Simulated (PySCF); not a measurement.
C3H9FGeSi

| atom | x (Å) | y (Å) | z (Å) |
| --- | --- | --- | --- |
| F | 2.1483 | -1.0390 | 1.2711 |
| Ge | 2.1386 | -0.2716 | -0.3108 |
| C | 0.2542 | 0.1620 | -0.6708 |
| C | -0.3865 | 1.1269 | 0.3498 |
| C | -1.7385 | 0.4187 | 0.5623 |
| Si | -1.0940 | -1.1576 | -0.3061 |
| H | 3.0824 | 0.8841 | -0.0539 |
| H | 2.8083 | -1.3307 | -1.1581 |
| H | 0.1753 | 0.5490 | -1.6865 |
| H | 0.1845 | 1.1444 | 1.2805 |
| H | -0.4743 | 2.1522 | -0.0107 |
| H | -2.5410 | 0.9206 | 0.0240 |
| H | -2.0404 | 0.3480 | 1.6044 |
| H | -0.7159 | -2.2583 | 0.5758 |
| H | -1.8055 | -1.6407 | -1.4928 |

Geometry: GFN2-xTB.

These are results of PBE0/def2-SVPD, SCF density, gas phase (PySCF), not measurements.

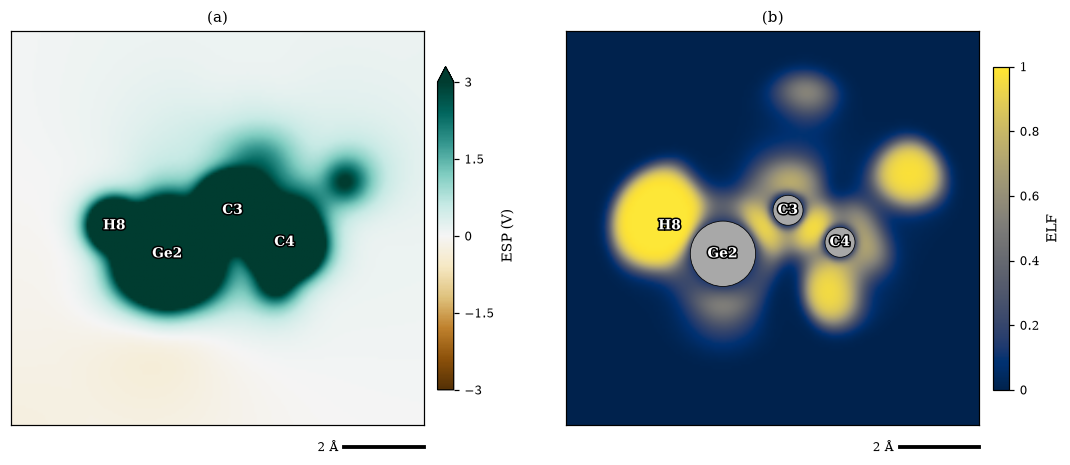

Figure 1. (a) electrostatic potential; (b) ELF on the plane of atoms C3, Ge2 and H8. Grey discs cover the atomic cores in the ELF map.

Read the bonding off the picture.

- Atoms in the plane: Ge, C and H.
- C–C (1.54 Å): the ELF peaks at about 0.95 between the atoms (a shared electron pair).
- C–Ge (1.97 Å): the ELF peaks at about 0.90 in the valence shell of C, 0.7 Å from its nucleus, and is about 0.70 at the midpoint.
- Ge–H (1.51 Å): the ELF climbs to about 1 towards the hydrogen.
- In this plane, outside the dense part of the molecule, the potential is most negative (−0.3 V) near H7, which lies off the plane.

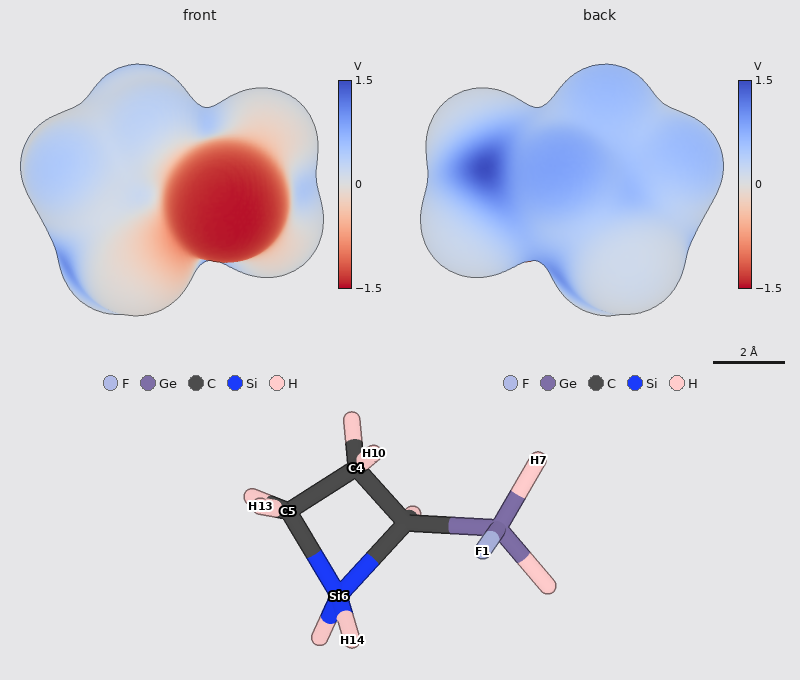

Figure 2. The electrostatic potential painted on the density surface at 0.001 e/bohr³, seen from the front and from behind; the colour scale runs from red (negative) to blue (positive). The bare structure is drawn below in the same view.

Which sites attract a positive test charge, and which a negative one?

A positive charge is drawn to the negative regions and a negative charge to the positive ones. The most negative region (about −1.5 V, or −35 kcal/mol for a unit charge) lies over F1, the most positive (about +1.3 V, or +30 kcal/mol for a unit charge) over Ge2.

Timing: the TDDFT PBE0/def2-SVPD run behind this (15 atoms in its input) needed 86 s of wall time on one thread of Arm Neoverse N1, with a peak memory of 0.83 GiB. The host was shared with other jobs.
